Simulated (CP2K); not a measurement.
# CH6GaN (SMILES [CH3][GaH][NH2]): revPBE-D3(BJ)/TZV2P-MOLOPT-PBE-GTH (core potential)

Aim: the energy change on altering one bond length of CH6GaN at revPBE-D3(BJ)/TZV2P-MOLOPT-PBE-GTH (core potential), from 2 runs. 

The calculation is run with CP2K 2026.2.

1 further run of the same task is left out (it didn't finish).

## (1) The structure to begin with

CH6GaN: 9 atoms, total charge 0, spin state singlet. As SMILES, `[CH3][GaH][NH2]`. Geometry: relaxed at PBE0-D4/def2-TZVP.

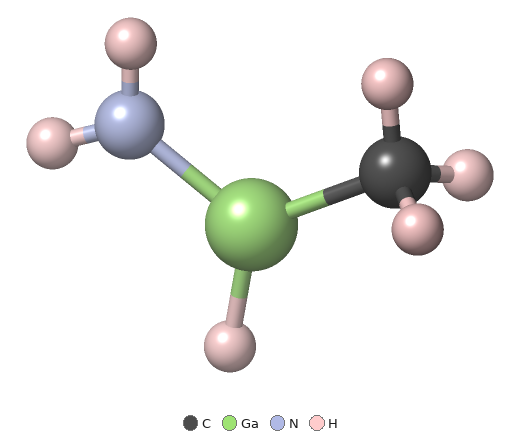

Viewed from a chosen angle; carbon dark grey, gallium green, nitrogen light blue, hydrogen pink.

## (2) A single-point energy at revPBE-D3(BJ)/TZV2P-MOLOPT-PBE-GTH (core potential)

The input, qs.inp:

```
&GLOBAL
  PROJECT qs
  RUN_TYPE ENERGY
  PRINT_LEVEL MEDIUM
&END GLOBAL

&FORCE_EVAL
  METHOD QS
  &DFT
    BASIS_SET_FILE_NAME BASIS_MOLOPT_UZH
    POTENTIAL_FILE_NAME POTENTIAL_UZH
    CHARGE 0
    MULTIPLICITY 1
    # Quickstep
    &QS
      METHOD GPW
      EPS_DEFAULT 1.0E-10
    &END QS
    &MGRID
      CUTOFF 400
      REL_CUTOFF 50
      NGRIDS 4
    &END MGRID
    # cluster boundary conditions
    &POISSON
      PERIODIC NONE
      POISSON_SOLVER MULTIPOLE
    &END POISSON
    &SCF
      SCF_GUESS ATOMIC
      EPS_SCF 1.0E-06
      MAX_SCF 150
      ADDED_MOS 3
      &DIAGONALIZATION
        ALGORITHM STANDARD
      &END DIAGONALIZATION
      &MIXING
        METHOD PULAY_MIXING
        ALPHA 0.3
        NBUFFER 4
      &END MIXING
    &END SCF
    &XC
      &XC_FUNCTIONAL
        &PBE
          PARAMETRIZATION REVPBE
        &END PBE
      &END XC_FUNCTIONAL
      &VDW_POTENTIAL
        POTENTIAL_TYPE PAIR_POTENTIAL
        &PAIR_POTENTIAL
          TYPE DFTD3(BJ)
          PARAMETER_FILE_NAME dftd3.dat
          REFERENCE_FUNCTIONAL revPBE
          R_CUTOFF 15
        &END PAIR_POTENTIAL
      &END VDW_POTENTIAL
    &END XC
    &PRINT
      &MOMENTS
        PERIODIC F
        REFERENCE COM
        MAX_MOMENT 1
      &END MOMENTS
      &MO ON
        ENERGIES T
        OCCUPATION_NUMBERS T
        NDIGITS 6
        &EACH
          QS_SCF 0
        &END EACH
        ADD_LAST NUMERIC
      &END MO
      &HIRSHFELD OFF
      &END HIRSHFELD
    &END PRINT
  &END DFT
  &SUBSYS
    # box in angstrom
    &CELL
      ABC [angstrom] 9.6 10.2 11.2
      PERIODIC NONE
    &END CELL
    &COORD
      UNIT bohr
      C     -0.5274226     1.7852243    -2.1255639
      Ga     0.9701854    -1.0051453    -0.1972874
      N     -0.1288793    -1.5261428     3.0175147
      H     -1.4286330     1.0739314    -3.8420022
      H      0.9323909     3.1222055    -2.7128908
      H     -1.9394259     2.8034087    -1.0206411
      H      3.0573879    -2.8748404    -1.1502763
      H      0.5225093    -2.9037532     4.1530511
      H     -1.4581127    -0.4748882     3.8780960
    &END COORD
    &TOPOLOGY
      &CENTER_COORDINATES
      &END CENTER_COORDINATES
    &END TOPOLOGY
    &KIND C
      BASIS_SET TZV2P-MOLOPT-PBE-GTH-q4
      POTENTIAL GTH-PBE-q4
    &END KIND
    &KIND Ga
      BASIS_SET TZV2P-MOLOPT-PBE-GTH-q13
      POTENTIAL GTH-PBE-q13
    &END KIND
    &KIND N
      BASIS_SET TZV2P-MOLOPT-PBE-GTH-q5
      POTENTIAL GTH-PBE-q5
    &END KIND
    &KIND H
      BASIS_SET TZV2P-MOLOPT-PBE-GTH-q1
      POTENTIAL GTH-PBE-q1
    &END KIND
  &END SUBSYS
&END FORCE_EVAL
```

Command:

```sh
OMP_NUM_THREADS=1 cp2k.psmp -i qs.inp > qs.out 2>&1
```

The log of the run:

```text
CP2K| version string:                                       CP2K version 2026.2
 CP2K| Input file name                                                    qs.inp

 GLOBAL| Basis set file name                                    BASIS_MOLOPT_UZH
 GLOBAL| Potential file name                                       POTENTIAL_UZH
 GLOBAL| Coordinate file name                                      __STD_INPUT__
 GLOBAL| Method name                                                        CP2K
 GLOBAL| Project name                                                         qs
 GLOBAL| Run type                                                         ENERGY
 GLOBAL| FFT library                                                       FFTW3
 GLOBAL| Diagonalization library                                       ScaLAPACK
 GLOBAL| Global print level                                               MEDIUM
 GLOBAL| Total number of message passing processes                             1
 GLOBAL| Number of threads for this process                                    1
 GLOBAL| CPU model name                                                  UNKNOWN

 CELL| Volume [angstrom^3]:                                          1096.704000
 CELL| Vector a [angstrom]:       9.600     0.000     0.000   |a| =     9.600000
 CELL| Vector b [angstrom]:       0.000    10.200     0.000   |b| =    10.200000
 CELL| Vector c [angstrom]:       0.000     0.000    11.200   |c| =    11.200000
 CELL| Angle (b,c), alpha [degree]:                                    90.000000
 CELL| Angle (a,c), beta  [degree]:                                    90.000000
 CELL| Angle (a,b), gamma [degree]:                                    90.000000
 CELL| Numerically orthorhombic:                                             YES
 CELL| Periodicity                                                          NONE

 GENERATE|  Preliminary Number of Bonds generated:                             0
 GENERATE|  Achieved consistency in connectivity generation.

 PW_GRID| Information for grid number                                          1
 PW_GRID| Cutoff [a.u.]                                                     25.4
 PW_GRID| spherical cutoff:                                                   NO
 PW_GRID|   Bounds   1              0      49                Points:          50
 PW_GRID|   Bounds   2              0      49                Points:          50
 PW_GRID|   Bounds   3              0      49                Points:          50
 PW_GRID| Volume element (a.u.^3)  0.5921E-01     Volume (a.u.^3)      7400.9255
 PW_GRID| Grid span                                                    HALFSPACE

 DFT| Spin restricted Kohn-Sham (RKS) calculation                            RKS
 DFT| Multiplicity                                                             1
 DFT| Number of spin states                                                    1
 DFT| Charge                                                                   0
 DFT| Self-interaction correction (SIC)                                       NO
 DFT| Cutoffs: density                                              1.000000E-10
 DFT|          gradient                                             1.000000E-10
 DFT|          tau                                                  1.000000E-10
 DFT|          cutoff_smoothing_range                               0.000000E+00
 DFT| XC density smoothing                                                  NONE
 DFT| XC derivatives                                                          PW

 FUNCTIONAL| PBE:

 vdW POTENTIAL|                                                   Pair Potential
 vdW POTENTIAL|          DFT-D3 (Version 3.1)
 vdW POTENTIAL|          Potential Form: S. Grimme et al, JCP 132: 154104 (2010)
 vdW POTENTIAL|          BJ Damping: S. Grimme et al, JCC 32: 1456 (2011)
 vdW POTENTIAL|          Cutoff Radius [Bohr]:                             28.35
 vdW POTENTIAL|          s6 Scaling Factor:                               1.0000
 vdW POTENTIAL|          a1 Damping Factor:                               0.5238
 vdW POTENTIAL|          s8 Scaling Factor:                               2.3550
 vdW POTENTIAL|          a2 Damping Factor:                               3.5016
 vdW POTENTIAL|          Cutoff for CN calculation:                   0.1000E-05

 QS| Method:                                                                 GPW
 QS| Density plane wave grid type                        NON-SPHERICAL FULLSPACE
 QS| Number of grid levels:                                                    4
 QS| Density cutoff [a.u.]:                                                200.0
 QS| Multi grid cutoff [a.u.]: 1) grid level                               200.0
 QS|                           2) grid level                                66.7
 QS|                           3) grid level                                22.2
 QS|                           4) grid level                                 7.4
 QS| Grid level progression factor:                                          3.0
 QS| Relative density cutoff [a.u.]:                                        25.0
 QS| Interaction thresholds: eps_pgf_orb:                                1.0E-05
 QS|                         eps_filter_matrix:                          0.0E+00
 QS|                         eps_core_charge:                            1.0E-12
 QS|                         eps_rho_gspace:                             1.0E-10
 QS|                         eps_rho_rspace:                             1.0E-10
 QS|                         eps_gvg_rspace:                             1.0E-05
 QS|                         eps_ppl:                                    1.0E-02
[... 159 lines left out ...]
  Step     Update method      Time    Convergence         Total energy    Change
[... 1 line left out ...]
  Decoupling Energy:                                               0.0000370579
[... 1 line left out ...]
  Decoupling Energy:                                               0.0000367107
[... 1 line left out ...]
  Decoupling Energy:                                               0.0000316674
[... 1 line left out ...]
  Decoupling Energy:                                               0.0000263461
[... 1 line left out ...]
  Decoupling Energy:                                               0.0000277459
[... 1 line left out ...]
  Decoupling Energy:                                               0.0000294038
[... 1 line left out ...]
  Decoupling Energy:                                               0.0000305380
[... 1 line left out ...]
  Decoupling Energy:                                               0.0000314857
[... 1 line left out ...]
  Decoupling Energy:                                               0.0000322840
[... 1 line left out ...]
  Decoupling Energy:                                               0.0000326185
[... 1 line left out ...]
  Decoupling Energy:                                               0.0000327561
[... 1 line left out ...]
  Decoupling Energy:                                               0.0000331507
[... 1 line left out ...]
  Decoupling Energy:                                               0.0000330947
[... 1 line left out ...]
  Decoupling Energy:                                               0.0000332447
[... 1 line left out ...]
  Decoupling Energy:                                               0.0000332945
[... 1 line left out ...]
  Decoupling Energy:                                               0.0000333121
[... 1 line left out ...]
  Decoupling Energy:                                               0.0000333353
[... 1 line left out ...]
  Decoupling Energy:                                               0.0000333444
[... 1 line left out ...]
  Decoupling Energy:                                               0.0000333530
[... 1 line left out ...]
  Decoupling Energy:                                               0.0000333602
[... 1 line left out ...]
  Decoupling Energy:                                               0.0000333656
[... 1 line left out ...]
  Decoupling Energy:                                               0.0000333679
[... 1 line left out ...]
  Decoupling Energy:                                               0.0000333728
[... 1 line left out ...]
  Decoupling Energy:                                               0.0000333725
[... 1 line left out ...]
  Decoupling Energy:                                               0.0000333745
[... 1 line left out ...]
  Decoupling Energy:                                               0.0000333754
[... 1 line left out ...]
  Decoupling Energy:                                               0.0000333757
[... 2 lines left out ...]
  *** SCF run converged in    27 steps ***

  Electronic density on regular grids:        -27.9999999995        0.0000000005
  Core density on regular grids:               27.9999999980       -0.0000000020
  Total charge density on r-space grids:       -0.0000000014
  Total charge density g-space grids:          -0.0000000014

  Overlap energy of the core charge distribution:               0.00000127976057
  Self energy of the core charge distribution:               -143.91092783851184
  Core Hamiltonian energy:                                     43.80530440032840
  Hartree energy:                                              22.95881202318841
  Exchange-correlation energy:                                -16.70492433805325
  Dispersion energy:                                           -0.01162579035057

  Total energy:                                               -93.86336026363828

 MO| EIGENVALUES AND OCCUPATION NUMBERS
 MO|
 MO|  Index      Eigenvalue [a.u.]        Eigenvalue [eV]             Occupation
 MO|      1              -0.756343             -20.581146               2.000000
 MO|      2              -0.686400             -18.677888               2.000000
 MO|      3              -0.681612             -18.547601               2.000000
[... 13 lines of this table left out ...]
 MO|     17               0.025820               0.702591               0.000000
 MO| Sum:                                                              28.000000
 MO| E(Fermi):           -0.213565 a.u.         -5.811407 eV
 MO| Band gap:            0.177303 a.u.          4.824650 eV

 !-----------------------------------------------------------------------------!
                     Mulliken Population Analysis

 #  Atom  Element  Kind  Atomic population                           Net charge
       1     C        1          3.984949                              0.015051
       2     Ga       2         12.762080                              0.237920
       3     N        3          5.320122                             -0.320122
[... 5 lines of this table left out ...]
       9     H        4          0.921433                              0.078567
 # Total charge                             28.000000                  0.000000

 !-----------------------------------------------------------------------------!

 ELECTRIC/MAGNETIC MOMENTS
  Reference Point [Bohr]              9.09318702      8.84790240     10.44934398
  Charges
    Electronic=    -28.00000000    Core=    28.00000000    Total=    -0.00000000
  Dipoles are based on the traditional operator.
  Dipole moment [Debye]
    X= -0.5574427E+00 Y=  0.3893772E+00 Z=  0.4520672E+00  Total=      0.8165303

 ENERGY| Total FORCE_EVAL ( QS ) energy [hartree]            -93.863360263638285

 MEMORY| Estimated peak process memory [MiB]                                1187

 -------------------------------------------------------------------------------
 ----                             MULTIGRID INFO                            ----
 -------------------------------------------------------------------------------
 count for grid        1:          75054          cutoff [a.u.]          200.00
 count for grid        2:          34210          cutoff [a.u.]           66.67
 count for grid        3:          22019          cutoff [a.u.]           22.22
 count for grid        4:           8857          cutoff [a.u.]            7.41
 total gridlevel count  :         140140

 -------------------------------------------------------------------------------
 -                                                                             -
 -                                T I M I N G                                  -
 -                                                                             -
 -------------------------------------------------------------------------------
 SUBROUTINE                       CALLS  ASD         SELF TIME        TOTAL TIME
                                MAXIMUM       AVERAGE  MAXIMUM  AVERAGE  MAXIMUM
 CP2K                                 1  1.0    0.114    0.114   35.232   35.232
 qs_energies                          1  2.0    0.000    0.000   34.625   34.625
 scf_env_do_scf                       1  3.0    0.000    0.000   34.166   34.166
 scf_env_do_scf_inner_loop           27  4.0    0.002    0.002   34.166   34.166
 qs_ks_update_qs_env                 27  5.0    0.000    0.000   27.443   27.443
 rebuild_ks_matrix                   27  6.0    0.000    0.000   27.441   27.441
 qs_ks_build_kohn_sham_matrix        27  7.0    0.003    0.003   27.441   27.441
 qs_vxc_create                       27  8.0    0.000    0.000   21.210   21.210
 xc_vxc_pw_create                    27  9.0    0.254    0.254   21.210   21.210
 fft_wrap_pw1pw2                    491 10.1    0.007    0.007   16.756   16.756
 fft_wrap_pw1pw2_200                326 11.4    0.109    0.109   16.187   16.187
 xc_rho_set_and_dset_create          27 10.0    0.165    0.165   14.131   14.131
 fft3d_s                            492 12.1   10.680   10.680   10.687   10.687
 xc_functional_eval                  27 11.0    0.000    0.000   10.234   10.234
 pbe_lda_eval                        27 12.0   10.234   10.234   10.234   10.234
 -------------------------------------------------------------------------------

 -------------------------------------------------------------------------------
```

It took 36 s on 1 thread of Arm Neoverse V2, shared host; peak memory 1.2 GiB.

[end of part 1 of 2]
